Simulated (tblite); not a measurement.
# Geometry relaxation of C9H20S2 (part 1 of 2)

- system: C9H20S2
- method: GFN2-xTB geometry optimisation, gas phase (tblite 0.8.0)

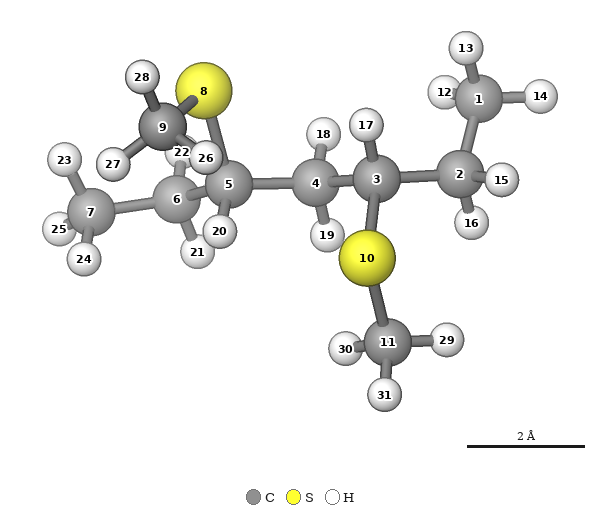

**Figure 1.** The structure as given in the input (ball-and-stick view, seen on its broad side; atoms are numbered from 1 in the order of the input). Bond lengths as drawn: C–C 1.51 to 1.55 Å, C–H 1.08 to 1.11 Å and C–S 1.81 to 1.85 Å.

Input
```
{"job": {"xc": "GFN2-xTB", "basis": "xTB", "kind": "relax"}, "charge": 0, "multiplicity": 1}
C      2.214100     2.745700    -0.834000
C      2.365800     1.599100     0.139900
C      1.039300     0.948300     0.560800
C      0.363500     0.193100    -0.615900
C     -1.013500    -0.454400    -0.305600
C     -1.457800    -1.319700    -1.512900
C     -2.708700    -2.140300    -1.260100
S     -2.249600     0.871100     0.011900
C     -2.892800     0.276800     1.596300
S      1.260600    -0.086300     2.076200
C      2.406000    -1.354600     1.467200
H      1.825800     2.401900    -1.799100
H      1.512800     3.505800    -0.430800
H      3.176900     3.230100    -1.011400
H      2.876600     2.000500     1.039000
H      3.035200     0.851900    -0.288400
H      0.366500     1.764800     0.881200
H      0.250300     0.854800    -1.465800
H      1.051500    -0.593600    -0.947400
H     -0.932800    -1.101400     0.570100
H     -0.647500    -2.014900    -1.746800
H     -1.598300    -0.697100    -2.403200
H     -3.589000    -1.505000    -1.126200
H     -2.605800    -2.766100    -0.358700
H     -2.892100    -2.808500    -2.099500
H     -2.116000     0.272400     2.354400
H     -3.316600    -0.719500     1.492700
H     -3.690200     0.955400     1.935600
H      3.355400    -0.910100     1.144600
H      1.967000    -1.927900     0.661900
H      2.631600    -2.042800     2.288600
```

The first line tells a small driver script what to run in tblite; the rest is the geometry in Å.

Launched with:
```bash
OMP_NUM_THREADS=1 python <driver script> task.json out
```

Log
```
step      E/eV     max force
  0    -978.52231    0.991
  1    -978.58618    0.385
  2    -978.60549    0.303
  3    -978.62436    0.199
  4    -978.63227    0.190
  5    -978.63829    0.149
  6    -978.64316    0.150
  7    -978.64821    0.140
  8    -978.65240    0.149
  9    -978.65549    0.115
 10    -978.65772    0.085
 11    -978.65966    0.091
 12    -978.66150    0.082
 13    -978.66323    0.105
 14    -978.66485    0.098
 15    -978.66627    0.077
 16    -978.66735    0.074
 17    -978.66811    0.049
 18    -978.66874    0.048
 19    -978.66941    0.064
 20    -978.67017    0.063
 21    -978.67099    0.063
 22    -978.67191    0.068
 23    -978.67303    0.080
 24    -978.67438    0.098
 25    -978.67568    0.080
 26    -978.67666    0.075
 27    -978.67736    0.058
 28    -978.67797    0.074
 29    -978.67859    0.074
 30    -978.67918    0.057
 31    -978.67973    0.062
 32    -978.68031    0.057
 33    -978.68093    0.065
 34    -978.68147    0.050
 35    -978.68190    0.046
 36    -978.68231    0.044
 37    -978.68278    0.061
 38    -978.68329    0.065
 39    -978.68368    0.043
 40    -978.68394    0.031
 41    -978.68394    0.031
 42    -978.68406    0.028
 43    -978.68446    0.026
 44    -978.68456    0.028
 45    -978.68484    0.029
 46    -978.68501    0.032
 47    -978.68526    0.030
 48    -978.68548    0.028
 49    -978.68570    0.027
 50    -978.68590    0.028
 51    -978.68610    0.031
 52    -978.68627    0.028
 53    -978.68644    0.024
 54    -978.68661    0.031
 55    -978.68683    0.043
 56    -978.68708    0.040
 57    -978.68734    0.031
 58    -978.68758    0.031
 59    -978.68781    0.036
 60    -978.68803    0.033
 61    -978.68822    0.027
 62    -978.68838    0.024
 63    -978.68852    0.027
 64    -978.68867    0.032
 65    -978.68885    0.031
 66    -978.68904    0.035
 67    -978.68925    0.033
 68    -978.68950    0.033
 69    -978.68975    0.037
 70    -978.69000    0.034
 71    -978.69024    0.033
 72    -978.69050    0.038
 73    -978.69078    0.035
 74    -978.69106    0.041
 75    -978.69133    0.049
 76    -978.69165    0.057
 77    -978.69200    0.047
 78    -978.69233    0.035
 79    -978.69261    0.040
 80    -978.69290    0.045
 81    -978.69324    0.052
 82    -978.69356    0.040
 83    -978.69378    0.030
 84    -978.69393    0.024
 85    -978.69406    0.036
 86    -978.69420    0.037
 87    -978.69431    0.020
 88    -978.69440    0.017
 89    -978.69448    0.019
 90    -978.69457    0.024
 91    -978.69465    0.016
 92    -978.69473    0.015
 93    -978.69480    0.019
 94    -978.69487    0.025
 95    -978.69493    0.018
 96    -978.69499    0.015
 97    -978.69503    0.013
 98    -978.69508    0.023
 99    -978.69514    0.024
100    -978.69519    0.015
101    -978.69523    0.011
102    -978.69526    0.015
103    -978.69530    0.015
104    -978.69533    0.010
105    -978.69536    0.011
106    -978.69539    0.017
107    -978.69542    0.019
108    -978.69545    0.014
109    -978.69549    0.011
110    -978.69553    0.014
111    -978.69557    0.018
112    -978.69561    0.016
113    -978.69566    0.014
114    -978.69570    0.012
115    -978.69573    0.016
116    -978.69576    0.013
117    -978.69578    0.010
118    -978.69580    0.010
119    -978.69582    0.015
120    -978.69584    0.017
121    -978.69586    0.012
122    -978.69589    0.011
123    -978.69591    0.012
124    -978.69593    0.012
125    -978.69594    0.008
126    -978.69596    0.007
127    -978.69597    0.009
128    -978.69599    0.013
129    -978.69600    0.010
130    -978.69601    0.007
131    -978.69602    0.009
132    -978.69603    0.012
133    -978.69605    0.012
134    -978.69607    0.010
135    -978.69609    0.008
136    -978.69610    0.009
137    -978.69612    0.012
138    -978.69614    0.014
139    -978.69616    0.014
140    -978.69617    0.008
141    -978.69618    0.008
142    -978.69620    0.009
143    -978.69621    0.014
144    -978.69623    0.013
145    -978.69625    0.008
146    -978.69627    0.008
147    -978.69628    0.012
148    -978.69630    0.012
149    -978.69631    0.007
150    -978.69631    0.004
151    -978.69632    0.004
152    -978.69632    0.007
153    -978.69633    0.007
154    -978.69633    0.005
155    -978.69634    0.005
156    -978.69635    0.006
157    -978.69635    0.007
158    -978.69636    0.009
159    -978.69637    0.007
160    -978.69638    0.005
161    -978.69639    0.007
162    -978.69640    0.008
163    -978.69641    0.007
164    -978.69643    0.007
165    -978.69645    0.007
166    -978.69647    0.010
167    -978.69649    0.010
168    -978.69651    0.008
169    -978.69652    0.006
170    -978.69653    0.006
171    -978.69654    0.009
172    -978.69655    0.007
173    -978.69656    0.006
174    -978.69657    0.005
175    -978.69658    0.009
176    -978.69659    0.011
177    -978.69661    0.007
178    -978.69662    0.008
179    -978.69663    0.008
180    -978.69664    0.012
181    -978.69666    0.012
182    -978.69667    0.007
183    -978.69668    0.004
184    -978.69669    0.005
185    -978.69669    0.005
186    -978.69669    0.003
```

Trajectory as extended XYZ (Å, eV, eV/Å), 12 frames, from step=0 to step=186
```
31
Properties=species:S:1:pos:R:3:forces:R:3 step=0 energy=-978.52231
C     2.2141    2.7457   -0.8340   -0.5740   0.5840  -0.2630
C     2.3658    1.5991    0.1399    0.3390  -0.1020   0.6650
C     1.0393    0.9483    0.5608   -0.4350   0.3720  -0.5350
C     0.3635    0.1931   -0.6159    0.1290  -0.4680   0.6630
C    -1.0135   -0.4544   -0.3056    0.5360   0.0020  -0.8330
C    -1.4578   -1.3197   -1.5129    0.3060   0.1400   0.1680
C    -2.7087   -2.1403   -1.2601   -0.3480  -0.1710   0.4240
S    -2.2496    0.8711    0.0119    0.0520  -0.2170   0.2250
C    -2.8928    0.2768    1.5963   -0.5260   0.1870   0.4530
S     1.2606   -0.0863    2.0762   -0.0260   0.0430  -0.4770
C     2.4060   -1.3546    1.4672    0.5980  -0.2190   0.2050
H     1.8258    2.4019   -1.7991    0.0830   0.1220   0.2160
H     1.5128    3.5058   -0.4308    0.4110  -0.4300  -0.2610
H     3.1769    3.2301   -1.0114   -0.1420  -0.0980   0.0590
H     2.8766    2.0005    1.0390   -0.3300  -0.2690  -0.2170
H     3.0352    0.8519   -0.2884   -0.0340  -0.1050  -0.0810
H     0.3665    1.7648    0.8812    0.1110  -0.4020   0.0810
H     0.2503    0.8548   -1.4658   -0.1210   0.3320   0.0090
H     1.0515   -0.5936   -0.9474   -0.0710  -0.0720   0.0820
H    -0.9328   -1.1014    0.5701   -0.1120   0.2500   0.1020
H    -0.6475   -2.0149   -1.7468    0.1220  -0.0050   0.0520
H    -1.5983   -0.6971   -2.4032   -0.0460   0.0840   0.2250
H    -3.5890   -1.5050   -1.1262    0.1940  -0.0500  -0.0470
H    -2.6058   -2.7661   -0.3587    0.0490   0.2490  -0.2890
H    -2.8921   -2.8085   -2.0995   -0.0240   0.0710  -0.0050
H    -2.1160    0.2724    2.3544    0.1820   0.0070  -0.0820
H    -3.3166   -0.7195    1.4927    0.0570   0.0170  -0.1210
H    -3.6902    0.9554    1.9356    0.3140  -0.1530  -0.3060
H     3.3554   -0.9101    1.1446   -0.3380   0.0030   0.0700
H     1.9670   -1.9279    0.6619   -0.1450   0.0270  -0.1290
H     2.6316   -2.0428    2.2886   -0.2110   0.2740  -0.0550
31
Properties=species:S:1:pos:R:3:forces:R:3 step=16 energy=-978.66735
C     2.1866    2.7501   -0.8326    0.0080   0.0220   0.0010
C     2.3345    1.5879    0.1435    0.0000   0.0120  -0.0100
C     1.0029    0.9437    0.5196    0.0070  -0.0110  -0.0430
C     0.3794    0.1773   -0.6397    0.0010   0.0170  -0.0110
C    -0.9698   -0.4621   -0.3224    0.0540  -0.0330  -0.0380
C    -1.4181   -1.3256   -1.4988   -0.0080  -0.0110  -0.0040
C    -2.6897   -2.1179   -1.2291   -0.0030  -0.0050   0.0080
S    -2.2180    0.8477    0.0207   -0.0150   0.0270   0.0080
C    -2.8800    0.2692    1.6096    0.0200   0.0020  -0.0080
S     1.2083   -0.1185    2.0059   -0.0180  -0.0260   0.0200
C     2.4053   -1.3704    1.4579    0.0010  -0.0010  -0.0020
H     1.8149    2.4143   -1.7979   -0.0130   0.0030   0.0340
H     1.5040    3.5002   -0.4396    0.0020  -0.0190  -0.0010
H     3.1570    3.2147   -0.9921   -0.0070   0.0260   0.0040
H     2.8146    1.9495    1.0564   -0.0150   0.0000  -0.0060
H     2.9862    0.8342   -0.3064    0.0050   0.0040   0.0160
H     0.3028    1.7090    0.8710    0.0410  -0.0400  -0.0180
H     0.2394    0.8686   -1.4731   -0.0030   0.0210  -0.0010
H     1.0680   -0.6049   -0.9759   -0.0040   0.0300   0.0390
H    -0.9003   -1.0505    0.5950   -0.0070  -0.0170  -0.0220
H    -0.6066   -2.0163   -1.7479   -0.0280  -0.0150   0.0090
H    -1.5760   -0.6703   -2.3589   -0.0020  -0.0400  -0.0170
H    -3.5327   -1.4455   -1.0860    0.0140  -0.0150   0.0110
H    -2.5803   -2.7409   -0.3425    0.0170   0.0200  -0.0020
H    -2.9047   -2.7666   -2.0753   -0.0430   0.0190   0.0090
H    -2.0852    0.2617    2.3515   -0.0100   0.0060  -0.0150
H    -3.3058   -0.7235    1.4881    0.0020   0.0390   0.0090
H    -3.6543    0.9764    1.8936    0.0380  -0.0380   0.0050
H     3.3342   -0.8957    1.1564   -0.0160   0.0010   0.0270
H     1.9898   -1.9585    0.6445   -0.0070   0.0060   0.0190
H     2.5815   -2.0075    2.3193   -0.0120   0.0140  -0.0210
31
Properties=species:S:1:pos:R:3:forces:R:3 step=33 energy=-978.68093
C     2.1675    2.7675   -0.8004    0.0050   0.0080  -0.0040
C     2.3296    1.5931    0.1585    0.0030   0.0020  -0.0180
C     0.9980    0.9301    0.4956   -0.0180   0.0230  -0.0240
C     0.3947    0.1777   -0.6848    0.0050  -0.0120  -0.0050
C    -0.9495   -0.4734   -0.3732    0.0330  -0.0480  -0.0160
C    -1.4175   -1.3599   -1.5245   -0.0160  -0.0150  -0.0060
C    -2.7043   -2.1053   -1.1951   -0.0070  -0.0040   0.0000
S    -2.1938    0.8359   -0.0171   -0.0480   0.0300   0.0320
C    -2.8219    0.2731    1.5926    0.0020   0.0070  -0.0060
S     1.1551   -0.1346    1.9829   -0.0020  -0.0290   0.0360
C     2.3789   -1.3737    1.4735    0.0080  -0.0030  -0.0010
H     1.7968    2.4370   -1.7673    0.0110   0.0080   0.0020
H     1.4681    3.4957   -0.3963    0.0250   0.0080   0.0020
H     3.1287    3.2521   -0.9559   -0.0160   0.0230   0.0150
H     2.7882    1.9498    1.0843   -0.0220  -0.0070   0.0000
H     3.0011    0.8573   -0.2901    0.0160  -0.0070  -0.0070
H     0.2917    1.6920    0.8360   -0.0310   0.0080  -0.0010
H     0.2544    0.8840   -1.5060   -0.0120  -0.0200   0.0060
H     1.0927   -0.5924   -1.0254    0.0100  -0.0080   0.0110
H    -0.8768   -1.0610    0.5439    0.0180   0.0000   0.0210
H    -0.6281   -2.0827   -1.7521   -0.0040   0.0050   0.0100
H    -1.5676   -0.7401   -2.4112   -0.0190   0.0020   0.0110
H    -3.5059   -1.3989   -0.9927   -0.0030  -0.0060  -0.0130
H    -2.5657   -2.7392   -0.3204    0.0000   0.0040  -0.0090
H    -3.0056   -2.7338   -2.0296    0.0110   0.0070  -0.0040
H    -2.0125    0.2523    2.3184    0.0070   0.0100  -0.0470
H    -3.2729   -0.7101    1.4876    0.0170   0.0250   0.0020
H    -3.5753    0.9948    1.8935    0.0210  -0.0110   0.0060
H     3.3092   -0.8829    1.2062    0.0110  -0.0180   0.0110
H     1.9982   -1.9643    0.6451   -0.0090   0.0140   0.0070
H     2.5324   -2.0108    2.3386    0.0040   0.0010  -0.0110
31
Properties=species:S:1:pos:R:3:forces:R:3 step=50 energy=-978.68590
C     2.1653    2.7861   -0.7874   -0.0080   0.0000   0.0090
C     2.3176    1.5986    0.1574    0.0190  -0.0010   0.0050
C     0.9871    0.9273    0.4848    0.0140   0.0020   0.0010
C     0.3973    0.1620   -0.6936   -0.0060  -0.0050   0.0010
C    -0.9483   -0.4852   -0.3824   -0.0280   0.0020   0.0040
C    -1.4250   -1.3728   -1.5280   -0.0120  -0.0100  -0.0060
C    -2.7144   -2.1114   -1.1941   -0.0090  -0.0090   0.0010
S    -2.1900    0.8346   -0.0333    0.0000  -0.0070  -0.0060
C    -2.7894    0.2873    1.5905    0.0090   0.0060  -0.0120
S     1.1451   -0.1356    1.9790    0.0010   0.0080  -0.0180
C     2.3726   -1.3743    1.4766   -0.0020   0.0060   0.0080
H     1.8070    2.4705   -1.7638    0.0030  -0.0010   0.0020
H     1.4625    3.5087   -0.3807   -0.0100   0.0100   0.0080
H     3.1263    3.2775   -0.9221   -0.0060  -0.0050   0.0060
H     2.7668    1.9451    1.0910   -0.0010   0.0100   0.0150
H     2.9969    0.8702   -0.2919   -0.0020  -0.0160  -0.0130
H     0.2728    1.6844    0.8208   -0.0130  -0.0090  -0.0170
H     0.2607    0.8579   -1.5239    0.0050   0.0020  -0.0010
H     1.1000   -0.6102   -1.0197    0.0030  -0.0090   0.0070
H    -0.8797   -1.0675    0.5386    0.0160   0.0030   0.0070
H    -0.6413   -2.1017   -1.7543    0.0100   0.0060  -0.0040
H    -1.5748   -0.7540   -2.4151   -0.0130  -0.0030  -0.0030
H    -3.5141   -1.4042   -0.9883    0.0010   0.0120  -0.0140
H    -2.5759   -2.7465   -0.3209    0.0040  -0.0060   0.0060
H    -3.0203   -2.7381   -2.0280    0.0070   0.0000  -0.0110
H    -1.9609    0.2630    2.2932    0.0060   0.0070  -0.0050
H    -3.2467   -0.6932    1.4955   -0.0030   0.0050   0.0210
H    -3.5303    1.0139    1.9079    0.0090   0.0000   0.0060
H     3.3098   -0.8868    1.2285    0.0080  -0.0070   0.0000
H     2.0016   -1.9579    0.6393   -0.0080   0.0160  -0.0010
H     2.5096   -2.0183    2.3389    0.0070  -0.0080   0.0040
31
Properties=species:S:1:pos:R:3:forces:R:3 step=67 energy=-978.68925
C     2.1539    2.7984   -0.7678   -0.0030   0.0140  -0.0050
C     2.3070    1.5947    0.1549    0.0090   0.0090   0.0050
C     0.9775    0.9185    0.4751    0.0040   0.0000   0.0190
C     0.3961    0.1372   -0.6957    0.0000  -0.0040  -0.0050
C    -0.9584   -0.4958   -0.3894   -0.0220  -0.0010  -0.0030
C    -1.4325   -1.3799   -1.5387    0.0020  -0.0100  -0.0180
C    -2.7180   -2.1300   -1.2157    0.0020   0.0050   0.0030
S    -2.2017    0.8234   -0.0467    0.0070   0.0050   0.0030
C    -2.7525    0.3213    1.6089    0.0060   0.0020   0.0020
S     1.1402   -0.1288    1.9781   -0.0110  -0.0190   0.0130
C     2.3701   -1.3659    1.4794    0.0000  -0.0050   0.0050
H     1.8054    2.4996   -1.7527   -0.0130  -0.0040  -0.0070
H     1.4462    3.5116   -0.3534   -0.0270  -0.0040   0.0130
H     3.1119    3.2989   -0.8852    0.0190  -0.0080  -0.0070
H     2.7545    1.9269    1.0945    0.0120   0.0060   0.0100
H     2.9859    0.8727   -0.3059   -0.0050  -0.0030  -0.0060
H     0.2548    1.6722    0.7996   -0.0080   0.0130  -0.0060
H     0.2842    0.8158   -1.5433   -0.0270   0.0190  -0.0010
H     1.0937   -0.6495   -0.9955    0.0170  -0.0150  -0.0040
H    -0.8957   -1.0769    0.5330    0.0100  -0.0080  -0.0030
H    -0.6432   -2.0993   -1.7728    0.0150  -0.0190   0.0050
H    -1.5864   -0.7553   -2.4210   -0.0140   0.0040  -0.0140
H    -3.5284   -1.4282   -1.0342   -0.0040   0.0020  -0.0020
H    -2.5890   -2.7514   -0.3311    0.0100  -0.0040  -0.0040
H    -2.9985   -2.7712   -2.0481   -0.0060   0.0110   0.0100
H    -1.9018    0.3049    2.2843    0.0170   0.0080  -0.0010
H    -3.2237   -0.6560    1.5573    0.0020  -0.0020  -0.0070
H    -3.4748    1.0623    1.9354    0.0050   0.0120  -0.0060
H     3.3147   -0.8836    1.2489    0.0000   0.0090   0.0040
H     2.0046   -1.9335    0.6293    0.0030  -0.0070  -0.0020
H     2.4920   -2.0237    2.3333    0.0020  -0.0060   0.0100
```

Cost: the GFN2-xTB geometry optimisation behind this (31 atoms in its input) took 2.5 s of wall time on one thread of Arm Neoverse V1. The host was shared with other jobs, which can slow a run.
